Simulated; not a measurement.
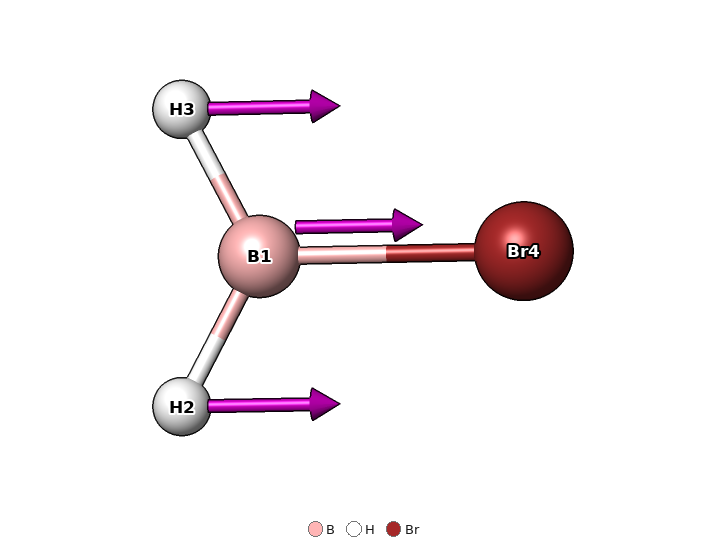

The arrows show one normal mode. Harmonic vibrations computed with RKS PBE0-D4/def2-TZVP at a stationary point of the same level.

**What kind of motion is it?**

Mostly B–Br stretching.

**At what wavenumber does it lie?**

703 cm⁻¹; it is mode 1 of 6 counted from the lowest.

Cost: the PBE0-D4/def2-TZVP vibrational analysis behind this (4 atoms in its input) took 11 s on 4 threads of Arm Neoverse V1. The host was shared, and the program was a development build.
